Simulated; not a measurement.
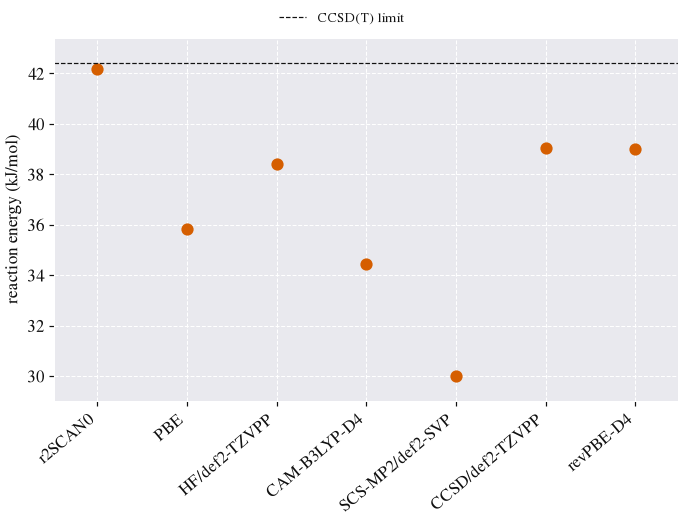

Electronic reaction energy of SnCl₂F₂ ([F][Sn]([F])([Cl])[Cl]) + HF (F) → SnClF₃ ([F][Sn]([F])([F])[Cl]) + HCl (Cl) (SMILES in brackets) at several levels (functionals in def2-TZVPP unless a basis is named), isolated molecules at PBE0-D4 triple-zeta geometries, minima by their frequencies, no zero-point or thermal terms. The line is frozen-core CCSD(T) at the basis limit (MP2 extrapolated from triple and quadruple zeta, plus CCSD(T) less MP2 in a smaller set). No dispersion term is added to r2SCAN0 and PBE. The distance of SCS-MP2/def2-SVP and CCSD/def2-TZVPP to the limit includes basis error. Core potentials past Kr.

What do zero-point energy and temperature add?

Zero-point change −4.8 kJ/mol; at 298.15 K and 1 bar the CCSD(T) limit plus thermal terms gives an enthalpy of reaction of 36.8 and a free energy of 37.2 kJ/mol (harmonic PBE0-D4 modes, ideal gas).

Give the values.

```csv
level,kJ/mol,less CCSD(T) limit
r2SCAN0,42.2,−0.2
PBE,35.8,−6.6
HF/def2-TZVPP,38.4,−4.0
CAM-B3LYP-D4,34.5,−8.0
SCS-MP2/def2-SVP,30.0,−12.4
CCSD/def2-TZVPP,39.0,−3.4
revPBE-D4,39.0,−3.4
CCSD(T) limit,42.4,0.0
```

Known limits of this run: outer-core shells are correlated without core-valence functions, which makes the correlated values less sure; spin-orbit coupling is left out, and with Sn it can shift these values.
